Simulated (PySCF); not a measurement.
# F3H2LuO (Lu(F)3(H2O)): the cost of one run

Program: PySCF 2.14.0. Level of theory: PBE0, Lu lcecp-1-SVP with ECP60, F def2-SVP, O def2-SVP, H def2-SVP; scalar-relativistic core potentials, no spin–orbit coupling. These are calculated values, not measurements.

1 further run of the same task is left out (for a known fault of the program).

**1. The system as given**

7 atoms, charge 0, spin multiplicity 1.

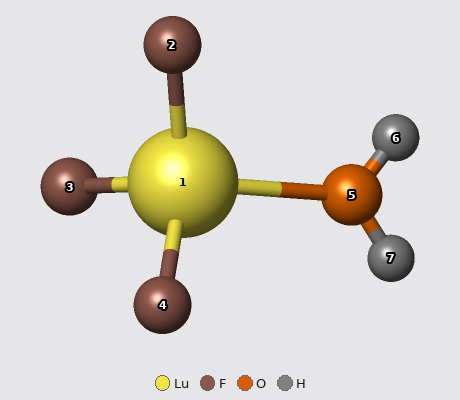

Start geometry, drawn with lutetium yellow, fluorine brown, oxygen orange, hydrogen grey; atoms are numbered from 1 in the order of the file.

As a file:

```csv
atom,x (Å),y (Å),z (Å)
Lu1,0.0000,0.0000,0.0000
F2,1.1743,1.1743,1.1743
F3,-1.1743,-1.1743,1.1743
F4,1.1743,-1.1743,-1.1743
O5,-1.3770,1.3770,-1.3770
H6,-1.7176,2.2621,-1.1731
H7,-1.7176,1.1731,-2.2621
```

Formal oxidation states: Lu +3. Each metal's 14 4f electrons lie in its core potential, so multiplicities, spins and levels count the valence alone.

**2. SCF at the start, singlet**

Input file run.py (the lines that set the calculation):

```python
mol = gto.M(atom='''
Lu     0.00000     0.00000     0.00000
F      1.17430     1.17430     1.17430
F     -1.17430    -1.17430     1.17430
F      1.17430    -1.17430    -1.17430
O     -1.37700     1.37700    -1.37700
H     -1.71760     2.26210    -1.17310
H     -1.71760     1.17310    -2.26210''',
    basis={'Lu': 'lcecp-1-SVP', 'F': 'def2-SVP', 'O': 'def2-SVP', 'H': 'def2-SVP'},
    ecp={'Lu': 'lcecp-1-SVP'},
    charge=0, spin=0)
mf = dft.RKS(mol, xc='PBE0')
mf.grids.atom_grid = (50, 194)  # f atoms: unpruned, at least (60, 302)
mf = mf.density_fit()  # fitting sets: Lu AutoAux, F def2-universal-JKFIT, O def2-universal-JKFIT, H def2-universal-JKFIT
mf.conv_tol = 1e-08; mf.max_cycle = 55
mf.kernel(dm0)  # dm0: free metal ions and neutral atoms
```

The run is started by

```bash
OMP_NUM_THREADS=2 python run.py
```

What time and memory should one allow on 2 threads of Arm Neoverse V2, shared host?

About 3 s, with a peak of 0.54 GiB.
